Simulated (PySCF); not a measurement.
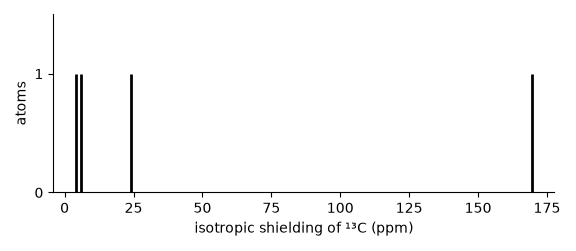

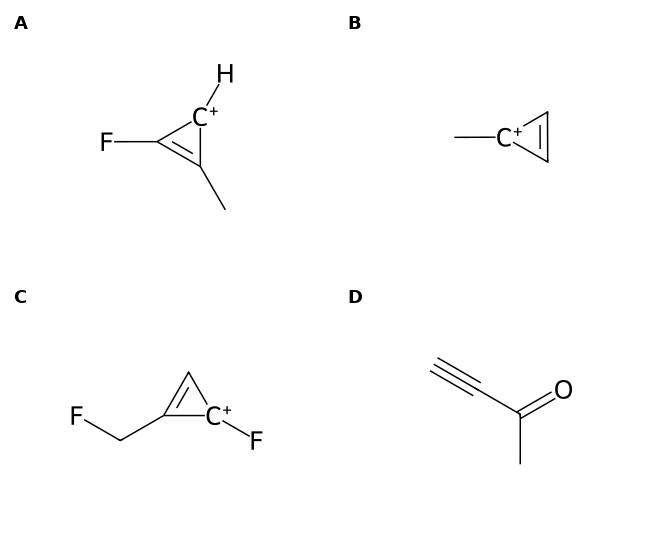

The sticks are computed shieldings of one of the molecules, for one fixed geometry (PBE0-D3(BJ)/def2-SVP) with near-equal lines merged to their mean. Low shielding means a high chemical shift. Method: GIAO PBE0/pcSseg-1 NMR shielding, non-relativistic, gas phase (PySCF 2.14.0).

### Which molecule gives this pattern?

A, `Cc1[cH+]c1F`. Its 4 C atoms give lines at 4.1, 6.0, 23.9, 169.4 ppm.

Timing: 4 timed runs behind this (PBE0/pcSseg-1 NMR shielding; inputs of 9 atoms) needed 3.4 to 7.4 s of wall time each, on one thread (processor not recorded).
